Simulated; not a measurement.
# Layer-resolved density of states of 1T-ZrS₂ under 1T-NiBr₂

The density of states of 1T-ZrS₂ under 1T-NiBr₂, projected onto the atoms of each layer (r²SCAN-D4, 24 × 24 k-points in the plane). Symbols along the top name the layers, the dashed line is the valence edge. The brightest or darkest 1 % of values share one colour.

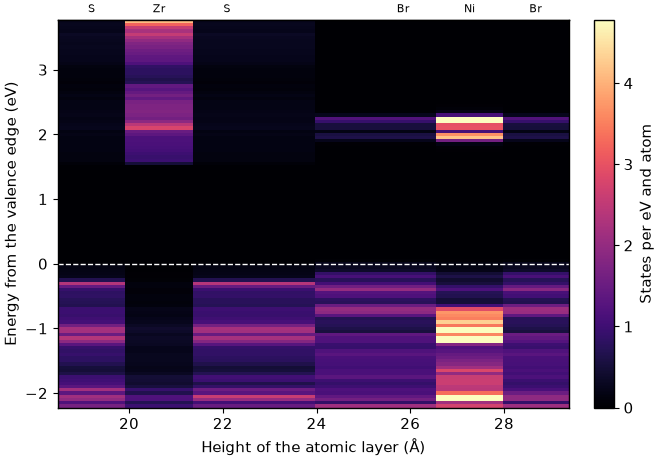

The lower sheet, 1T-ZrS₂, has hardly any states from −0.1 to 1.6 eV, the upper one, 1T-NiBr₂, from −0.1 to 1.9 eV. One pair of edges nearly coincides, so the kind of alignment isn't certain. Both sheets share one cell in the plane, so at least one of them is strained.

Values given without a source come from calculations.

Cost of the run (SCF, bands and DOS, r2SCAN-D4, spin-polarised, ZrNiS2Br2, 6 atoms, k-mesh 24×24×1, cutoff 500 eV): 4.5 min of wall time on 4 threads of Arm Neoverse V2, shared host.
